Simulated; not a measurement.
**Nb2NS2 MXene bilayer (AA) in a perpendicular field**

Aim: how the Nb2NS2 MXene bilayer (AA) screens a field along its normal, and what the field does to its bands. A positive field points along +c.

Method: plane-wave DFT, PBEsol-D3(BJ), built-in PAW.

## Step 1: Starting point

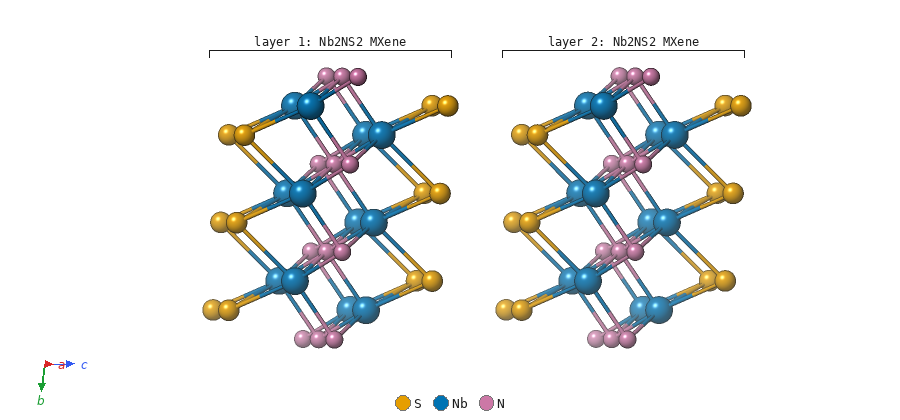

Start, viewed from the side, with the c axis across the page; sulfur orange, niobium blue, nitrogen pink. 2×3×1 cells are drawn. Some periodic images of atoms are drawn too.

The cell holds 10 atoms: 4 S, 4 Nb and 2 N. Cell: a = 3.079 Å, b = 3.079 Å, c = 61.038 Å, α = 90.0°, β = 90.0°, γ = 120.0°. Regions: layer 1: Nb2NS2 MXene, 5 atoms (2 S, 2 Nb and 1 N); layer 2: Nb2NS2 MXene, 5 atoms (2 S, 2 Nb and 1 N). Vacuum lies along c.

## Step 2: Relaxing the slab

The starting cell is a guess, so the in-plane lattice and the atoms are relaxed first, with the slab cut off from its images along the normal.

File input.yaml:

```yaml
crystal:
  lattice:
    - [3.079076, 0.0, 0.0]
    - [-1.539538, 2.6665580362, 0.0]
    - [0.0, 0.0, 61.0379188127]
  atoms:
    - { symbol: S, position: [0.3333333333, 0.6666666667, 0.3768149447] }
    - { symbol: Nb, position: [0.6666666667, 0.3333333333, 0.4062156579], spin: 1.0 }
    - { symbol: "N", position: [0.0, 0.0, 0.4261200285] }
    - { symbol: Nb, position: [0.3333333333, 0.6666666667, 0.4460243991], spin: 1.0 }
    - { symbol: S, position: [0.6666666667, 0.3333333333, 0.4754251123] }
    - { symbol: S, position: [0.3333333333, 0.6666666667, 0.5245748877] }
    - { symbol: Nb, position: [0.6666666667, 0.3333333333, 0.5539756009], spin: -1.0 }
    - { symbol: "N", position: [0.0, 0.0, 0.5738799715] }
    - { symbol: Nb, position: [0.3333333333, 0.6666666667, 0.5937843421], spin: -1.0 }
    - { symbol: S, position: [0.6666666667, 0.3333333333, 0.6231850553] }
  periodic: [true, true, false]
magnetization:
  spin_polarized: true
kpoints:
  mp_grid: { grid: [12, 12, 1] }
hamiltonian:
  xc: pbesol
  dispersion: d3bj
scf:
  occupations: { method: fermi_dirac, width: 0.05 }
  convergence: { dr2_threshold: 1.0e-09 }
relax:
  f_tol: 0.004
  max_steps: 90
  cell: {}
output:
  write_potential: true
  write_density: true
  volumetric_format: npy
```

Command:

```sh
$ dft run input.yaml --threads 4 --pin off --max-ram 6144MiB --backend cpu --events-out ev --progress --plain --runs-dir out
```

Numbers of over 12 decimals in the logs are rounded to 6 here.

Output:

```text
Warning: relax.cell: scf.convergence.dr2_threshold = 1e-9 eV is looser than the 1.59515741278e-10 eV advised for a relaxation that steers and ends on the stress (1e-10 eV for each atom of the cell: 10, times the square of relax.cell.stress_2d_tol = 0.05 N/m over 25.0 Å (the atoms' height at the walk's start and 5 Å past either face), 1.997e-2 GPa, over a crystal's default 0.05). What an SCF threshold leaves in a stress goes as its square root, and in the free energy as the threshold itself, and one threshold admits the most on a small cell: [figures from the program's tests cut] Set scf.convergence.dr2_threshold to 1.59515741278e-10 eV or tighter. [rest of the remark cut]
Engine: dft, x86_64-unknown-linux-gnu
Pseudopotentials: kind: paw
Pseudopotential: S, paw, valence charge 6, recommended cutoff 420 eV (normal), S.paw
Pseudopotential: Nb, paw, valence charge 13, recommended cutoff 420 eV (normal), Nb.paw
Pseudopotential: N, paw, valence charge 5, recommended cutoff 420 eV (normal), N.paw
Functional definition: PBEsol
  exchange = pbesol_x
  correlation = pbesol_c
Crystal: 10 atoms, lattice volume = 501.154 Å³
Basis set: ecut = 420 eV, 9755 PW (Γ), exchange–correlation on 48×48×864 points (8 copies of the dense FFT grid, shifted against one another)
Bands: 55, of which v1, the nominal top of the filled ones, is band 43 counted from 1 (42 counted from 0)
Symmetry: 6 space group operations
Space group: P3m1 (ITA 156), of the structure as read, at distance tolerance 7.9e-5 Å
Magnetic group: BNS 164.87 (UNI 1317), of the structure as read, at distance tolerance 7.9e-5 Å
k-points: 19 of 144 (time reversal used)
Non-local potential: S, projectors of the file, l = 0: 2, l = 1: 2, l = 2: 2
Non-local potential: Nb, projectors of the file, l = 0: 3, l = 1: 2, l = 2: 2, l = 3: 1
Non-local potential: N, projectors of the file, l = 0: 2, l = 1: 2, l = 2: 1
PAW form: soft (Blöchl's): semilocal exchange-correlation on the pseudo side does not see the compensation charge
PAW frozen core: S, regenerated for the run's functional, and the local potential with it (the file was generated under x = pbe(κ = 0.804, μ = 0.219515), c = pbe(β = 0.066725))
PAW frozen core: Nb, regenerated for the run's functional, and the local potential with it (the file was generated under x = pbe(κ = 0.804, μ = 0.219515), c = pbe(β = 0.066725))
PAW frozen core: N, regenerated for the run's functional, and the local potential with it (the file was generated under x = pbe(κ = 0.804, μ = 0.219515), c = pbe(β = 0.066725))
PAW one-centre angular grid: S, 110 points (default); XC on 64 Gauss nodes
PAW one-centre angular grid: Nb, 590 points (default); XC on 64 Gauss nodes
PAW one-centre angular grid: N, 110 points (default); XC on 64 Gauss nodes
Initial density: superposition of atomic densities (neutral atoms: chi_scale 0, normalization atom)
Starting moments: Σ|m| = 4 μB on 4 of 10 sites
Starting magnetic order: antiferromagnet; an inversion exchanges its spin sublattices: spin-degenerate at every k-point
Initial wavefunctions: pseudopotential atomic-orbital guess
Functional: x = pbesol(κ = 0.804, μ = 0.123457), c = pbesol(β = 0.046)
SCF iter   1: F=—  HF=-22298.474795 eV  |F-HF|=—  |Δ(HF+E_count)|=         —  Δρ=3.28e-2 (↑3.28e-2 ↓3.28e-2)  dr2=2.77e1  dr2_m=2.76e-1  M=-0.000 μB ∫|m|=1.774 μB  β_m=0.30  ethr=3.10e-3  ⟨swp⟩=12.6  Hψ=15078  notcnv=0  defer=20
Mixer restart at iter 1: flushing history
preconditioner: auto → LDOS  [metal: Δε(μ)=0.056 eV  Ē_g=9.141 eV  σ=0.050 eV  W_gap=0.27  n_scr=38 (ndim 8)  ℏωp=12.2 eV  f_vac=0.692  D(μ)=4.84/eV (n_scr^D=24)]
spin=Collinear: LDOS preconditioning applied to the charge; magnetization (m = ρ↑ − ρ↓) channel mixes plain (no charge-response kernel on spin).
SCF iter   2: F=—  HF=-22294.485271 eV  |F-HF|=—  |Δ(HF+E_count)|=    3.99e0  Δρ=2.11e-2 (↑2.11e-2 ↓2.11e-2)  dr2=1.16e1  dr2_m=1.62e-1  M=0.000 μB ∫|m|=1.535 μB  β_m=0.54  ethr=3.10e-3  ⟨swp⟩=4.7  Hψ=5311  notcnv=0  defer=102
SCF iter   3: F=—  HF=-22292.449586 eV  |F-HF|=—  |Δ(HF+E_count)|=    2.04e0  Δρ=3.90e-3 (↑3.90e-3 ↓3.88e-3)  dr2=1.96e-1  dr2_m=2.81e-2  M=-0.002 μB ∫|m|=0.858 μB  β_m=0.60  ethr=3.10e-3  ⟨swp⟩=4.4  Hψ=5247  notcnv=0  defer=94
SCF iter   4: F=—  HF=-22292.571310 eV  |F-HF|=—  |Δ(HF+E_count)|=         —  Δρ=2.63e-3 (↑2.63e-3 ↓2.63e-3)  dr2=1.67e-2  dr2_m=2.82e-2  M=-0.000 μB ∫|m|=0.272 μB  β_m=0.60  ethr=2.28e-4  ⟨swp⟩=5.3  Hψ=6287  notcnv=0  defer=64
SCF iter   5: F=—  HF=-22292.570476 eV  |F-HF|=—  |Δ(HF+E_count)|=   8.34e-4  Δρ=1.17e-3 (↑1.17e-3 ↓1.17e-3)  dr2=1.93e-3  dr2_m=5.93e-3  M=-0.000 μB ∫|m|=0.145 μB  β_m=0.80  ethr=1.95e-5  ⟨swp⟩=3.8  Hψ=5400  notcnv=0  defer=64
SCF iter   6: F=—  HF=-22292.571348 eV  |F-HF|=—  |Δ(HF+E_count)|=   8.72e-4  Δρ=2.43e-4 (↑2.43e-4 ↓2.37e-4)  dr2=3.20e-4  dr2_m=2.07e-4  M=0.000 μB ∫|m|=0.034 μB  β_m=0.78  ethr=2.25e-6  ⟨swp⟩=3.2  Hψ=4888  notcnv=0  defer=64
SCF iter   7: F=—  HF=-22292.571332 eV  |F-HF|=—  |Δ(HF+E_count)|=   1.67e-5  Δρ=7.00e-5 (↑6.98e-5 ↓7.00e-5)  dr2=2.14e-5  dr2_m=2.03e-5  M=0.000 μB ∫|m|=0.012 μB  β_m=0.84  ethr=3.72e-7  ⟨swp⟩=3.4  Hψ=4981  notcnv=0  defer=64
SCF iter   8: F=—  HF=-22292.571353 eV  |F-HF|=—  |Δ(HF+E_count)|=   2.11e-5  Δρ=2.05e-5 (↑2.03e-5 ↓2.05e-5)  dr2=9.49e-6  dr2_m=9.10e-7  M=0.000 μB ∫|m|=0.002 μB  β_m=0.76  ethr=2.49e-8  ⟨swp⟩=4.0  Hψ=5566  notcnv=0  defer=64
SCF iter   9: F=—  HF=-22292.571353 eV  |F-HF|=—  |Δ(HF+E_count)|=   1.75e-7  Δρ=7.70e-6 (↑7.69e-6 ↓7.70e-6)  dr2=3.12e-7  dr2_m=2.31e-7  M=0.000 μB ∫|m|=0.001 μB  β_m=0.83  ethr=1.10e-8  ⟨swp⟩=3.9  Hψ=4945  notcnv=0  defer=64
SCF iter  10: F=—  HF=-22292.571353 eV  |F-HF|=—  |Δ(HF+E_count)|=   3.84e-7  Δρ=1.88e-6 (↑1.85e-6 ↓1.88e-6)  dr2=2.42e-8  dr2_m=1.30e-8  M=0.000 μB ∫|m|=0.000 μB  β_m=0.86  ethr=3.62e-10  ⟨swp⟩=3.1  Hψ=4928  notcnv=0  defer=64
SCF iter  11: F=—  HF=-22292.571353 eV  |F-HF|=—  |Δ(HF+E_count)|=   6.42e-8  Δρ=3.82e-7 (↑3.82e-7 ↓3.68e-7)  dr2=1.50e-9  dr2_m=3.68e-10  M=0.000 μB ∫|m|=0.000 μB  β_m=0.83  ethr=2.82e-11  ⟨swp⟩=3.4  Hψ=5158  notcnv=0  defer=64
SCF iter  12: F=-22292.571353 eV  HF=-22292.571353 eV  |F-HF|=1.28e-9  |Δ(HF+E_count)|=   7.76e-9  Δρ=1.24e-7 (↑1.23e-7 ↓1.24e-7)  dr2=2.16e-10  dr2_m=4.06e-11  M=0.000 μB ∫|m|=0.000 μB  ethr=1.16e-12  ⟨swp⟩=8.9  Hψ=18531  notcnv=0
[...]
relax step  11: F+E_penalty+E_count = -22293.71315738 eV  Δ(F+E_penalty+E_count) = -1.413e-4 eV  max|allowed force component| = 2.079e-4 eV/Å  Δτ_max = 0.0008 Å  P = -0.004 N/m  Ω = 552.911 Å³  energy of the carried Pulay correction = -1.889e-4 eV  fix = [c, alpha, beta]  reactions: c -0.000 N/m  (7 SCF iters, accepted)
iter 1 solved again at ethr=2.32e-7 eV; its pass at ethr=3.10e-3 eV (dr2=2.00e-4 eV) is discarded
SCF iter   1: F=—  HF=-22293.713306 eV  |F-HF|=—  |Δ(HF+E_count)|=         —  Δρ=2.04e-6 (↑2.04e-6 ↓2.04e-6)  dr2=1.48e-8  dr2_m=1.63e-11  M=-0.000 μB ∫|m|=0.000 μB  β_m=0.65  ethr=2.32e-7  ⟨swp⟩=7.3  Hψ=25780  notcnv=0
eigensolver tolerance schedule: the retry pair's looser diagonalisation over-reported the residual by 13486.60 of it (diagonalisation noise at an unbounded share of the residual, at the tolerance the schedule requests for it); recorded, not acted on — ethr = c·dr2/N_el stays at c = 1.0e-1
preconditioner: auto → LDOS  [metal: Δε(μ)=0.035 eV  Ē_g=8.338 eV  σ=0.050 eV  W_gap=0.18  n_scr=34 (ndim 8)  ℏωp=11.6 eV  f_vac=0.719  D(μ)=2.79/eV (n_scr^D=18)]
spin=Collinear: LDOS preconditioning applied to the charge; magnetization (m = ρ↑ − ρ↓) channel mixes plain (no charge-response kernel on spin).
SCF iter   2: F=—  HF=-22293.713361 eV  |F-HF|=—  |Δ(HF+E_count)|=   5.47e-5  Δρ=7.37e-7 (↑7.36e-7 ↓7.37e-7)  dr2=6.64e-9  dr2_m=4.51e-12  M=-0.000 μB ∫|m|=0.000 μB  β_m=0.45  ethr=1.72e-11  ⟨swp⟩=6.9  Hψ=9796  notcnv=0
SCF iter   3: F=—  HF=-22293.713364 eV  |F-HF|=—  |Δ(HF+E_count)|=   2.52e-6  Δρ=5.00e-7 (↑5.00e-7 ↓5.00e-7)  dr2=7.51e-10  dr2_m=2.88e-12  M=-0.000 μB ∫|m|=0.000 μB  β_m=0.64  ethr=7.72e-12  ⟨swp⟩=3.0  Hψ=3450  notcnv=0
SCF iter   4: F=-22293.713369 eV  HF=-22293.713369 eV  |F-HF|=3.56e-7  |Δ(HF+E_count)|=   5.16e-6  Δρ=7.26e-8 (↑7.26e-8 ↓7.23e-8)  dr2=5.00e-11  dr2_m=3.85e-13  M=0.000 μB ∫|m|=0.000 μB  ethr=1.00e-12  ⟨swp⟩=15.6  Hψ=20115  notcnv=0
the starting moments were not kept: the SCF closed with an absolute magnetisation of 1.2e-6 μB, where they sum to 4 μB in size (4 sites). That is at most 0.1 of that sum. Measured as dr2_m measures the in/out step, that magnetisation stands 1.0e-13 eV from none, at or under the dr2_threshold of 1.0e-9 eV: it is no larger than a step whose dr2_m would equal this threshold.
SCF 12 converged in 4 iterations: F = -22293.713369 eV  dr2 = 5.00e-11
relax step  12: F+E_penalty+E_count = -22293.71336916 eV  Δ(F+E_penalty+E_count) = -2.118e-4 eV  max|allowed force component| = 2.098e-4 eV/Å  Δτ_max = 0.0000 Å  P = -0.003 N/m  Ω = 552.911 Å³  fix = [c, alpha, beta]  reactions: c -0.000 N/m  stress off target by 3.40e-3 N/m on what of the cell is left free  SCF on the basis re-selected at this cell (its energy is not comparable with the rows above)  (4 SCF iters)
basis re-selected at this cell: Δ(F+E_penalty+E_count) = -2.118e-4 eV, ΔP = +0.001 N/m vs the last step (what re-selecting the basis moved, of the pressure what is left beyond the Pulay correction that the steps carried, after the strain that the cell walked since its last selection, with what the two solves' SCF thresholds leave and, on support functions, any second-order correction that the steps lacked; it is no m [...]
WARN: The output density's exchange-correlation potential varies sharply where the density is thin. Do not read a vacuum level from v_tot or v_xc, or from such a field of the output density. On a cell that repeats whose density bears no net charge and no dipole along the vacuum's axis use v_es (v_loc + v_h of the components); under efield.dipole_correction with no amplitude use v_es + v_field, which holds any externa [...]
SCF converged after 4 iterations
Magnetization: 0.0000 μB (43.0000 up, 43.0000 down)
Absolute magnetization: 0.0000 μB (∫|ρ↑−ρ↓|, with the PAW one-centre terms)
Spin contamination: 0.0000 ħ² per cell (⟨S²⟩ above its minimum at these occupations)
Per-site moments (μB) at R_I (Å): [(-5.892819897517517e-8, 1.016727), (1.0135151467817204e-7, 0.900781), (-1.65195659115359e-7, 0.900781), (6.13648875489828e-8, 0.901550), (-2.481046593676764e-8, 1.014992), (2.3812450207672338e-8, 1.014992), (-5.998565125348166e-8, 0.901550), (1.5760113183081572e-7, 0.900781), (-9.76541063138756e-8, 0.900781), (5.672313257567686e-8, 1.016727)]
Free energy (F): -22293.713369 eV
Harris-Foulkes:  -22293.713369 eV  (|F-HF|=3.56e-7)
Internal energy: -22293.689613 eV  (E = F + TS)
E sigma→0 (E₀):  -22293.701491 eV
Entropy (-TS):   -0.023756 eV (-2.376 meV/atom)
Fermi energy:    -5.369081 eV
--- Per-component energies (eV) ---
  E_band       = -2014.802638
  E_kinetic    = 2279.520449
  E_local      = -755822.109952  (includes V_loc(G=0)·N_el)
  E_nonlocal   = 686.057523
  E_hartree    = 376346.429122
  E_xc         = -1208.636991
  E_vxc        = -1361.042285  (∫ρ·V_xc dr)
  E_paw        = -14650.409804  (= ΣΔE_a)
  E_vpaw       = -490.089003  (= ΣTr[D̂ρ^β])
  E_aug_tail   = 0.000223  (compensation charges beyond the density's cutoff)
  E_ewald      = 370078.114257
  E_disp       = -3.713270  (pairwise vdW)
  E_core_change = 1.058831  (= ΣΔE_core)
  E_smearing   = -0.023756  (= −TS)
  E_closure    = 0.000000  (closes the sum)
  Σ components = -22293.713369   (vs F -22293.713369, Δ=0.00e0)
--- Forces (eV/Å), atoms counted from 1 ---
  atom   1  S      0.00000000    -0.00000000    -0.00020979
  atom   2  Nb    -0.00000000     0.00000000     0.00007090
  atom   3  N     -0.00000000     0.00000000     0.00004381
  atom   4  Nb     0.00000000    -0.00000000     0.00004453
  atom   5  S     -0.00000000     0.00000000    -0.00019503
  atom   6  S     -0.00000000    -0.00000000     0.00019490
  atom   7  Nb     0.00000000     0.00000000    -0.00004425
  atom   8  N      0.00000000    -0.00000000    -0.00004391
  atom   9  Nb     0.00000000    -0.00000000    -0.00007065
  atom  10  S      0.00000000     0.00000000     0.00020961
  max |Σ_I F_I| component: 1.08e-7 eV/Å
--- 2D stress c σ (N/m, compression-positive) ---
       -0.003405      -0.000000       0.000000
       -0.000000      -0.003405      -0.000000
        0.000000      -0.000000      -0.000000
  P = ½ c Tr σ = -0.0034 N/m
--- Band table (eV; the first three rows and the last of 38) ---
  k-point 0 ↑: bands = [... 39 lower, -6.7740, -6.1278, -6.1278, -6.0404, -6.0404, -5.8979, -5.6002, -4.6674, ... 8 higher]
  k-point 1 ↑: bands = [... 39 lower, -7.0166, -6.3605, -6.2952, -5.8020, -5.7087, -5.5745, -5.3537, -4.4488, ... 8 higher]
  k-point 2 ↑: bands = [... 39 lower, -7.2160, -6.9865, -6.7934, -5.5340, -5.4416, -5.2298, -5.0036, -4.3628, ... 8 higher]
  k-point 18 ↓: bands = [... 39 lower, -8.5660, -5.5279, -5.5279, -5.4540, -5.4540, -5.1982, -4.8928, -3.1147, ... 8 higher]
  the weakly bound empty levels are not read free of the cell's end (no_gap_told)
--- Relaxed structure (10 steps of the walk, 10 accepted, 2 SCFs on fresh bases) ---
  F+E_penalty+E_count = -22293.71336916 eV   max|allowed force component| = 2.098e-4 eV/Å   (the final SCF, on the basis selected at the relaxed cell)
  cell:  # Å, volume = 552.9113 Å³
    - [3.234168, 5.73955682439993e-18, 0]
    - [-1.617084, 2.800872, 0]
    - [0, 0, 61.0379188127]
  atoms:
    - { symbol: S, position: [0.333333, 0.666667, 0.388499] }
    - { symbol: Nb, position: [0.666667, 0.333333, 0.414859] }
    - { symbol: N, position: [5.346918331282612e-18, 0, 0.433408] }
    - { symbol: Nb, position: [0.333333, 0.666667, 0.452017] }
    - { symbol: S, position: [0.666667, 0.333333, 0.478271] }
    - { symbol: S, position: [0.333333, 0.666667, 0.521729] }
    - { symbol: Nb, position: [0.666667, 0.333333, 0.547983] }
    - { symbol: N, position: [-5.346918297953418e-18, 0, 0.566592] }
    - { symbol: Nb, position: [0.333333, 0.666667, 0.585141] }
    - { symbol: S, position: [0.666667, 0.333333, 0.611501] }
```

Wall time 3 min (4 threads of AMD EPYC 9R45, shared host); peak memory 1.9 GiB.

Step by step:

```
step  energy less that of the first step (eV)  largest force component (eV/Å)  volume (Å³)
   1                                   0.0000                          1.4758       501.15
   2                                  -0.8173                          0.5998       528.55
   3                                  -0.9644                          0.5259       557.21
   4                                  -1.0732                          0.0709       551.15
   5                                  -1.1173                          0.1213       550.45
   6                                  -1.1204                          0.0314       551.83
   7                                  -1.1206                          0.0199       551.97
   8                                  -1.1207                          0.0008       552.06
  9*                                  -1.1418                          0.0011       552.06
  10                                  -1.1417                          0.0163       553.29
  11                                  -1.1418                          0.0002       552.91
 12*                                  -1.1420                          0.0002       552.91
```

Relaxation steps marked * repeat the geometry before them on a plane-wave basis chosen anew for their cell, so energy and pressure can jump there.

Forces are held to the 6 operations that the run works with; a distortion that breaks them can't arise in this run.

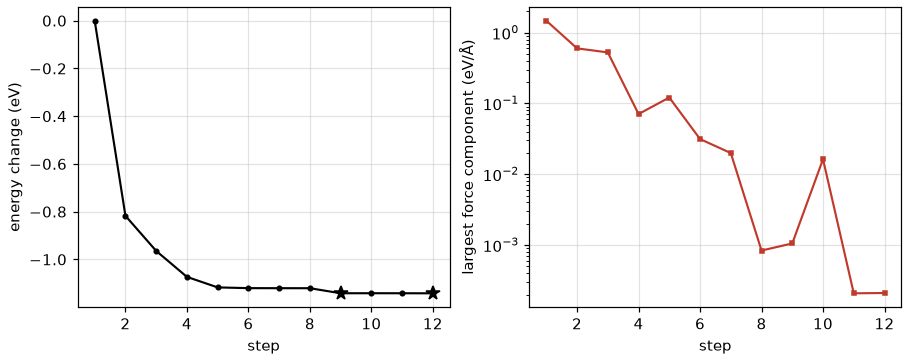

Energy and largest force along the relaxation. Stars mark steps on a basis chosen anew.

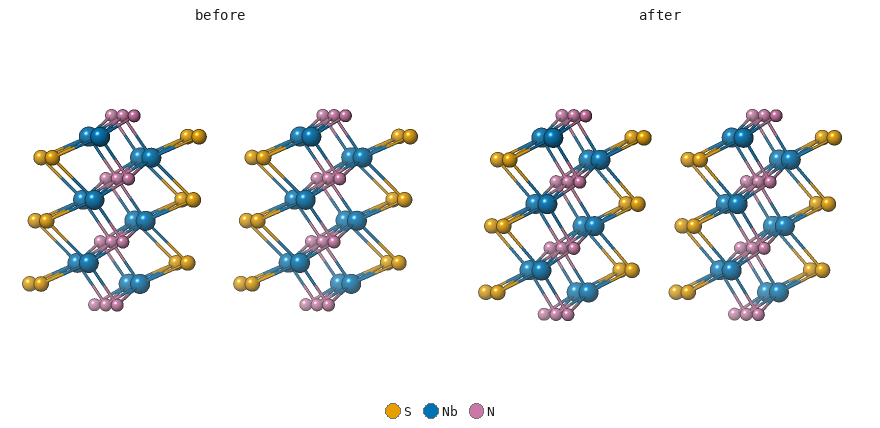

Before and after, at one scale.

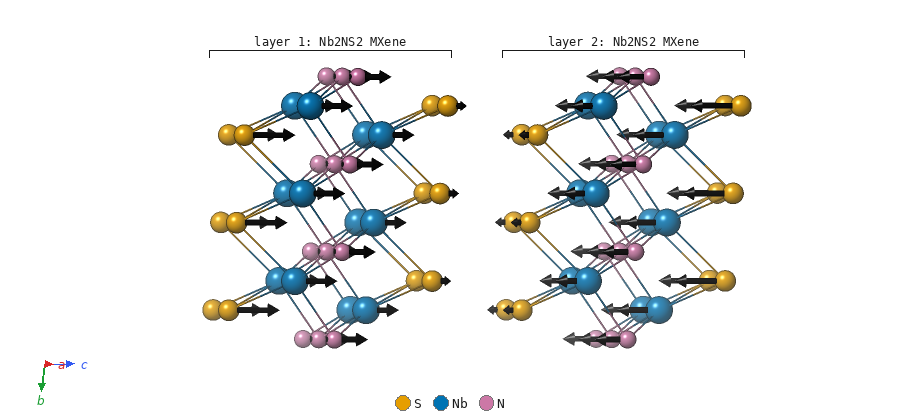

Displacements in the relaxation, exaggerated, measured against the changing cell; the longest in the cell stands for 0.71 Å. 2×3×1 cells are drawn. Some periodic images of atoms are drawn too.

```
cell as run  before  after  change
      a (Å)   3.079  3.234  +5.0 %
      b (Å)   3.079  3.234  +5.0 %
```

The atoms that moved most (Å, along periodic axes as changes of fractional coordinates times the final cell, across vacuum about the mean position):

```
atom     dx     dy      dz  length
 S10  0.000  0.000  -0.713   0.713
  S1  0.000  0.000   0.713   0.713
 Nb9  0.000  0.000  -0.528   0.528
 Nb2  0.000  0.000   0.528   0.528
  N3  0.000  0.000   0.445   0.445
  N8  0.000  0.000  -0.445   0.445
 Nb4  0.000  0.000   0.366   0.366
 Nb7  0.000  0.000  -0.366   0.366
```

This step gave:

```
energy at zero smearing : -22293.7015 eV
```

The lattice constant a goes from 3.079 to 3.234 Å.

(Part 1 of 3 ends here.)

[Logs are printed without paths, hosts, clocks, repeated set-up lines and the standing remarks that a program may print on its own settings, such as how far it seeks lower states.]

[Hosts, paths, dates, database ids (printed as entryN), source tags and the programs' standing remarks are cut or masked in the printed files.]

[Maps of the electrostatic potential energy from the program leave out the sawtooth potential of an applied field or a dipole correction, so their vacuum need not be flat; planar profiles and work functions include it.]
